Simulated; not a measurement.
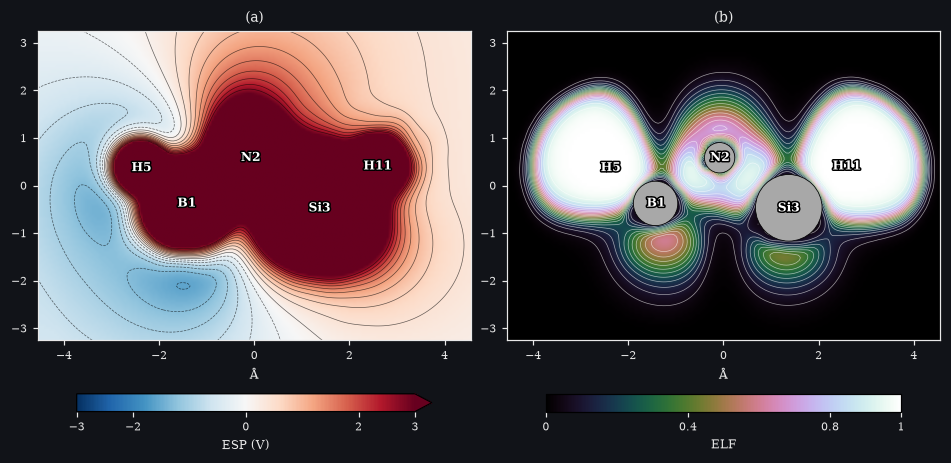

BH₈NSi (SMILES [BH3-][NH2+][SiH3]). (a) electrostatic potential; (b) ELF on the plane of atoms N2, B1 and H5. Grey discs cover the atomic cores in the ELF map.

Geometry: PBE0-D4/def2-TZVP.

Method: RKS PBE0-D4/def2-TZVPP.

Input file:

```
crystal:
  periodic: [false, false, false]
  atoms:
    - {symbol: B, position_ang: [0.421567, 1.357500, 0.064061]}
    - {symbol: N, position_ang: [0.365285, -0.196262, 0.625695]}
    - {symbol: Si, position_ang: [-0.642153, -1.173498, -0.493382]}
    - {symbol: H, position_ang: [-0.734377, 1.727000, 0.039840]}
    - {symbol: H, position_ang: [1.106718, 1.979556, 0.844980]}
    - {symbol: H, position_ang: [0.910515, 1.275689, -1.043877]}
    - {symbol: H, position_ang: [1.314692, -0.551734, 0.695441]}
    - {symbol: H, position_ang: [-0.010151, -0.187628, 1.569930]}
    - {symbol: H, position_ang: [-1.994266, -0.584237, -0.487559]}
    - {symbol: H, position_ang: [0.013028, -1.134516, -1.814240]}
    - {symbol: H, position_ang: [-0.685556, -2.568771, 0.019711]}
basis:
  gaussian: {orbitals: def2-TZVPP}
hamiltonian: {xc: pbe0, dispersion: d4}
output: {orbitals: {seedname: orbitals}}
```

Run with:

```sh
dft run in.yaml --threads 4 --pin off --events-out ev --progress --plain --max-ram 10444MiB
```

Describe what can be read from this map.

Answer. The section cuts through B, N, Si and H sites. B–N (1.65 Å): the ELF peaks at about 0.95 between the atoms: a shared but strongly polarised pair. Si–N (1.80 Å): the ELF peaks at about 0.95 between the atoms (a polar covalent bond). B–H (1.21 Å): the ELF climbs to about 1 towards the hydrogen, as it does in any bond to H (a covalent bond by its length). Si–H (1.49 Å): the ELF climbs to about 1 towards the hydrogen. Outside the dense part of the molecule the potential is most negative (−1.6 V) near H4, which lies off the plane.

The PBE0-D4/def2-TZVPP single point behind this (11 atoms in its input) took 1.2 s of wall time on 4 threads of Arm Neoverse V2. The host was shared with other jobs. The program was a development build.
